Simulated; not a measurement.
# Calculations on C4H6ClN

## 1. Relaxation

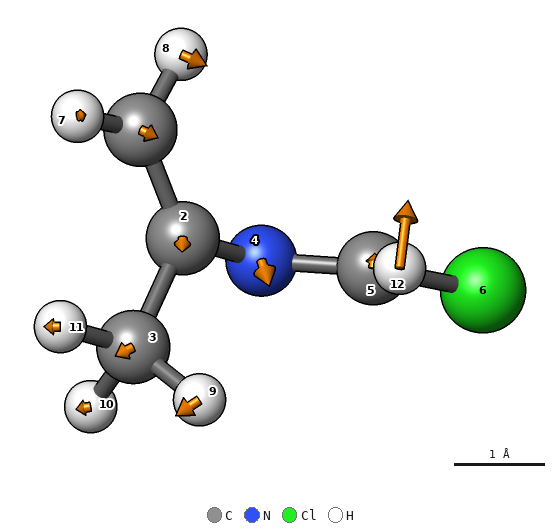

This is a relaxation of C$_{4}$H$_{6}$ClN. The starting structure is drawn; orange arrows show the displacements, at their true length. The two geometries are superimposed by the best rigid fit.

A ball-and-stick model, seen at a tilt.

The run was meant to prepare an end point of a later path (torsion) calculation, from a guessed geometry; whether the relaxed structure still is that end point isn't judged here.

These are results of RKS CAM-B3LYP/cc-pVDZ, not measurements. (no spin polarisation; force threshold 0.015 eV/Å; at most 40 steps)

> Which element moves most?

Hydrogen: up to 0.83 Å, against 0.36 Å for nitrogen.

> What did the optimiser do to the structure, and how much energy did it gain?

After 10 accepted moves (14 points after the start) the energy has fallen by 0.467 eV. Largest force component: 3.3 eV/Å at the start, 0.01 eV/Å at the end. The line search rejected the trial steps at points 8, 9, 11, 13 of the run, counted from 0. An H atom moves most after the best rigid fit: 0.83 Å. Largest moves by element: H 0.83 Å, N 0.36 Å, C 0.24 Å, Cl 0.07 Å. Some distances before and after: C–N 1.316 → 1.252 Å, C–N 1.363 → 1.415 Å, C–Cl 1.704 → 1.745 Å, C–H 1.134 → 1.100 Å. Bond angles that change, for instance: Cl–C–H 117.9° → 112.5°, H–C–H 104.2° → 108.8°, C–N–C 114.0° → 118.5°. Among other motions, groups turn about C–N by about 35°. The run took 68 s on 2 threads of Arm Neoverse V1, with other jobs on the host, peak memory 0.34 GiB.

## 2. Relaxation

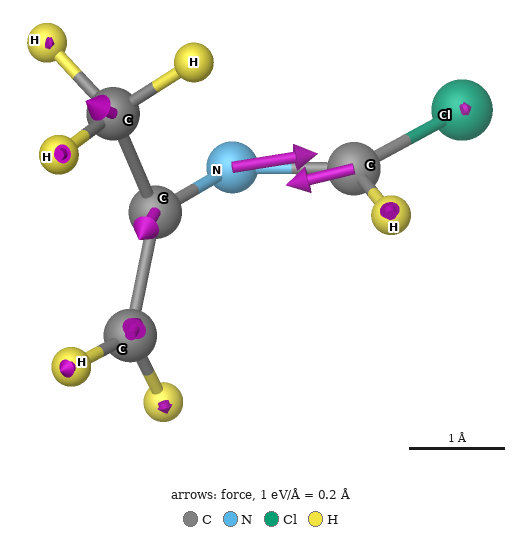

Starting geometry of C₄H₆ClN with the computed forces as purple arrows. The picture is a ball-and-stick view, seen from a free direction.

The run was meant to prepare an end point of a later path (torsion) calculation, from a guessed geometry; whether the relaxed structure still is that end point isn't judged here.

These are results of RKS CAM-B3LYP/cc-pVDZ, not measurements. Set-up: no spin polarisation; force threshold 0.015 eV/Å; at most 40 steps.

Question: Is this structure relaxed? If not, where do the atoms go?

Answer: It isn't relaxed: the largest force vector, on the N atom, is 4.60 eV/Å. The final displacements have little in common with the starting forces (cosine between the two patterns 0.17). Over 10 accepted moves (13 points after the start) the energy falls by 45.2 kJ/mol. The largest force component goes from 3.9 to 0.0096 eV/Å. The line search rejected the trial steps at points 4, 10, 12 of the run, counted from 0. The atom that moves furthest after the best rigid fit is an H atom (0.57 Å). Largest moves by element: H 0.57 Å, N 0.35 Å, C 0.24 Å, Cl 0.23 Å. Near-neighbour distances that change, for instance: C–N 1.316 → 1.252 Å, C–N 1.363 → 1.415 Å, C–Cl 1.704 → 1.744 Å, C–H 1.134 → 1.099 Å. Bond angles that change, for instance: Cl–C–H 117.9° → 112.5°, H–C–H 104.2° → 109.2°, C–C–H 116.9° → 121.3°. Among other motions, groups turn about C–N by about 30°. The run took 64 s on 2 threads of Arm Neoverse V1 (shared host), peak memory 0.34 GiB.

## 3. Path

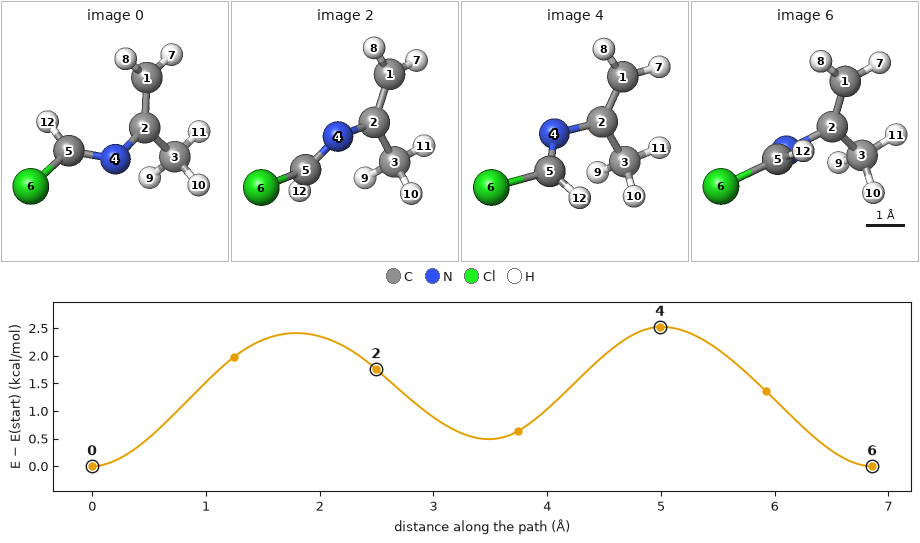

NEB run on C4H6ClN. Images are numbered from 0 (start) to 6 (end). A ball-and-stick model, seen at a tilt.

These are results of an electronic-structure code, RKS CAM-B3LYP/cc-pVDZ, not measurements. Run with 5 movable images; climbing image; force threshold 0.03 eV/Å; iteration limit 60; starting path through a guess of the saddle point.

Describe the mechanism and the energy profile.

Answer. The two ends have the same energy, and the highest point, image 4, lies 2.52 kcal/mol above the start. The profile has 2 maxima (images 1, 4) with a dip at image 3 (+0.64 kcal/mol), so the process runs in steps. The path has more than one stage, and so few images may leave a stage unresolved. No bond forms or breaks between the ends. Bond angles that change up to the highest image, for instance: C3–C2–N4 113.1° → 116.1°, C1–C2–N4 122.1° → 119.4°. The band converged in 14 iterations. The largest component of the band force went from 70 to 0.029 eV/Å. The climbing image converged on the top of the path. Its vibrational analysis gives one imaginary mode (118i cm⁻¹), as a transition state must have.

Cost: 5.2 min on 2 threads of Arm Neoverse V1, with other jobs on the host, peak memory 0.35 GiB.
